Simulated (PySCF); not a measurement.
C₂H₉NOSi: EPR calculation

C₂H₉NOSi, multiplicity 3, SMILES CN(C)[SiH].O, computed with UKS B3LYP, pcH-1 on C H N O Si, non-relativistic, mean-field spin-orbit, GIAO (PySCF 2.14.0).

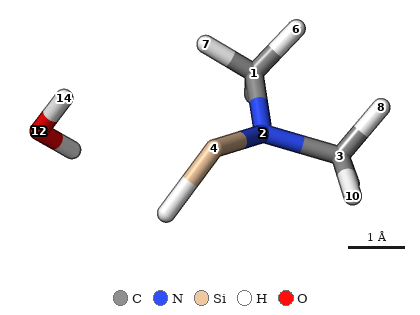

*The input geometry (stick view, seen at a tilt; atoms are numbered from 1 in the order of the input).*

Bond lengths as drawn: C–H 1.03 to 1.14 Å, C–N 1.40 to 1.44 Å, H–O 0.92 to 0.95 Å, H–Si 1.45 Å and N–Si 1.73 Å.

### The input
```
{"job": {"kind": "epr", "basis": "pcH-1"}, "charge": 0, "multiplicity": 3, "parts": [{"atoms": "0-10", "charge": 0, "multiplicity": 3}, {"atoms": "11-13", "charge": 0, "multiplicity": 1}]}
C      0.978591    -0.199185    -0.776987
N     -0.080444     0.591386    -0.309715
C     -0.176438     1.665459    -1.270614
Si    -1.420823     0.046763     0.633726
H      1.958087     0.358493    -0.606656
H      0.888576    -0.499752    -1.834056
H      0.980325    -1.114527    -0.307609
H     -0.153013     1.315063    -2.349218
H      0.612436     2.376588    -1.199977
H     -1.138325     2.194594    -1.045507
H     -1.318951     0.611601     1.970248
O      0.949801    -1.389597     3.055787
H      1.453280    -0.663804     2.706670
H      0.446033    -1.774171     2.385537
```

The first line tells a small driver script what to run in PySCF; the rest is the geometry in Å.

Run on 1 CPU thread, shared host.

Run as:
```bash
OMP_NUM_THREADS=1 python <driver script> task.json out
```

### What the program printed
```
UKS, coarse grid
  cycle   1  E = -500.89777757  |g| = 5.68e-01
  cycle   2  E = -500.73177148  |g| = 8.63e-01
  cycle   3  E = -501.01089082  |g| = 9.67e-02
  cycle   4  E = -501.01330008  |g| = 6.66e-02
  cycle   5  E = -501.01516375  |g| = 1.24e-02
  cycle   6  E = -501.01523291  |g| = 3.56e-03
  cycle   7  E = -501.01523960  |g| = 1.64e-03
  cycle   8  E = -501.01524170  |g| = 5.92e-04
UKS, final grid
  cycle   1  E = -501.01527549  |g| = 7.78e-04
  cycle   2  E = -501.01527490  |g| = 1.48e-03
  cycle   3  E = -501.01527578  |g| = 1.31e-04
  cycle   4  E = -501.01527579  |g| = 7.51e-05
  cycle   5  E = -501.01527579  |g| = 2.49e-05
E = -501.01527579 Eh   <S^2> = 2.0036 (exact 2.0000)
g shifts (ppm)      1          2          3
  rmc          -142       -142       -142
  gc             32         32         45
  oz_so       -1345        608        709
  total       -1455        498        612
hyperfine (MHz)  atom isotope    a_iso     a_fc   dipolar eigenvalues
    0   13C      10.65      10.65     -1.63     -0.92      2.55
    1   14N       5.43       5.42     -7.73     -7.50     15.23
    2   13C      17.66      17.66     -1.92     -1.19      3.12
    3  29Si    -362.08    -363.08    -80.99      3.56     77.43
    4    1H      22.20      22.20     -1.98     -1.43      3.42
    5    1H      11.23      11.23     -2.01     -1.62      3.63
    6    1H       2.44       2.44     -3.90     -0.75      4.66
    7    1H      10.12      10.12     -1.97     -1.61      3.58
    8    1H      18.14      18.14     -2.00     -1.47      3.48
    9    1H       2.15       2.15     -4.33     -0.34      4.67
   10    1H     158.76     158.74     -7.54      0.71      6.82
   11   17O      -2.30      -2.30     -2.75      1.29      1.46
   12    1H      -0.62      -0.62     -2.04     -0.59      2.63
   13    1H      -1.46      -1.46     -3.68     -1.23      4.91
zero-field splitting (cm-1)  D = -4.0299  E = -0.0247  (spin-spin -0.1122, spin-orbit -4.1346)
```

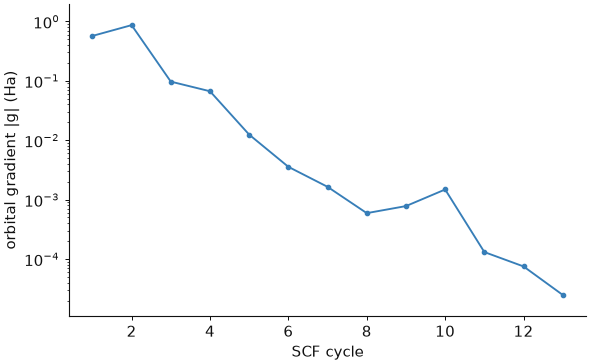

*Convergence of the self-consistent field: orbital gradient |g| against the SCF cycle.*

All cycles printed in the log are drawn one after another.

### Key numbers

```csv
quantity,value
outcome,converged
total energy,−501.015276 hartree
⟨S²⟩,2.004
isotropic g,2.0022
wall time,54 s
peak memory,0.7 GiB
```

Hardware: one thread of Arm Neoverse V1. The machine was shared with other jobs.
